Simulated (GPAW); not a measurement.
# HgS: crystal density minus free atoms

HgS, cubic, space group F4̄3m (No. 216); a = 6.012 Å. The map shows the electron density less that of free, spherical, neutral atoms set at the same places, in a plane through a Hg atom and its nearest S neighbour. It comes from a PBE density from GPAW (a 450 eV cutoff and 6 × 6 × 6 k-points). The cell and the atoms were relaxed with PBE first. Red marks more electrons than in the free atoms, blue fewer; grey discs hide the 0.65 Å about each nucleus in or near the plane.

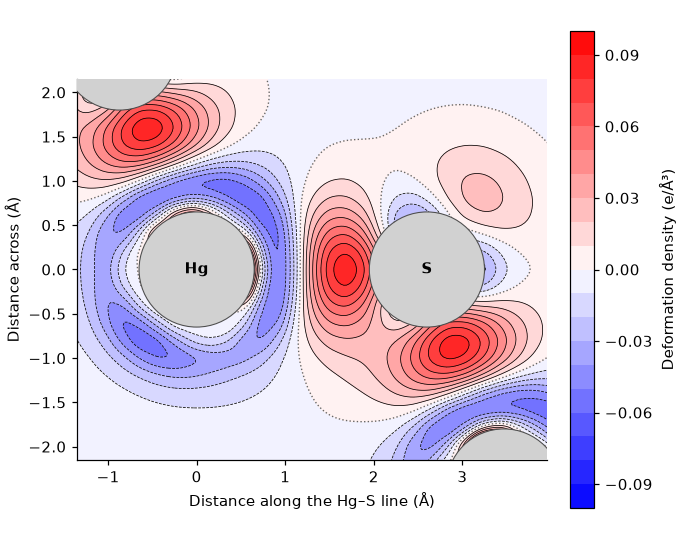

Hg and S are 2.60 Å apart. Halfway between them the deformation density is 0.042 e/Å³. Summed over the region nearest to each atom, the charges are S −0.33 e and Hg +0.33 e (positive: electrons lost). Charges counted in this way are much smaller than oxidation numbers. In the whole cell, more than half an ångström from the nuclei, the deformation density runs from −0.065 to 0.162 e/Å³.

Unless a measurement is named, the values are calculated.

Measured cost: 5.8 s on 4 MPI ranks of Arm Neoverse V1, shared host (GPAW, SCF and density, PBE, HgS, 2 atoms, k-mesh 6×6×6, cutoff 450 eV).
